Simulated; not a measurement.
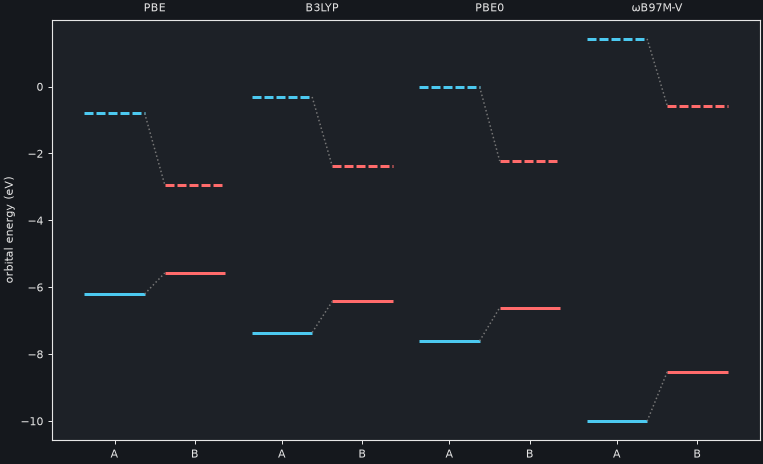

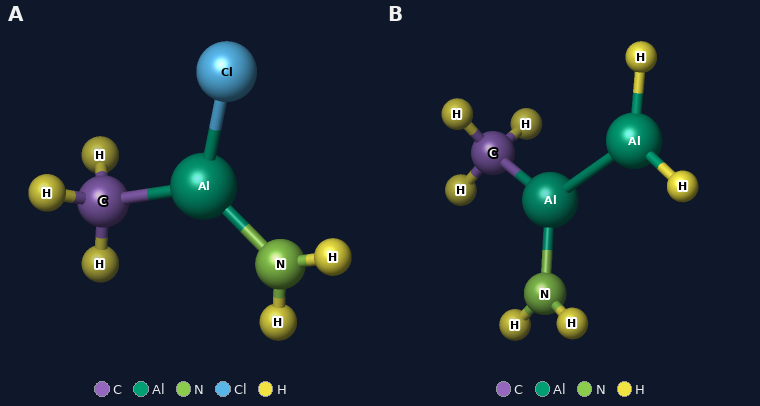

One change: A, CH₅AlClN (SMILES [CH3][Al]([NH2])[Cl]), becomes B, CH₇Al₂N (SMILES [CH3][Al]([NH2])[AlH2]). Cl on Al is replaced by AlH₂. HOMO (solid) and LUMO (dashed) computed in def2-TZVPP at PBE0-D4/def2-TZVP geometries, both minima by their frequencies, gas phase. Empty levels above zero depend strongly on the basis.

Question: What does the change do to HOMO and LUMO?

Answer: PBE: the HOMO rises by 0.63 eV, the LUMO falls by 2.14 eV, and the separation goes from 5.40 to 2.64 eV. B3LYP: the HOMO rises by 0.93 eV, the LUMO falls by 2.07 eV, and the separation goes from 7.04 to 4.05 eV. PBE0: the HOMO rises by 1.00 eV, the LUMO falls by 2.21 eV, and the separation goes from 7.59 to 4.38 eV. ωB97M-V: the HOMO rises by 1.47 eV, the LUMO falls by 2.00 eV, and the separation goes from 11.43 to 7.96 eV.

Question: Do the functionals agree on the effect?

Answer: They agree on the direction for both levels; the HOMO shift lies between 0.63 and 1.47 eV and the LUMO shift between −2.21 and −2.00 eV, while the separations themselves differ by up to 6.0 eV between functionals.
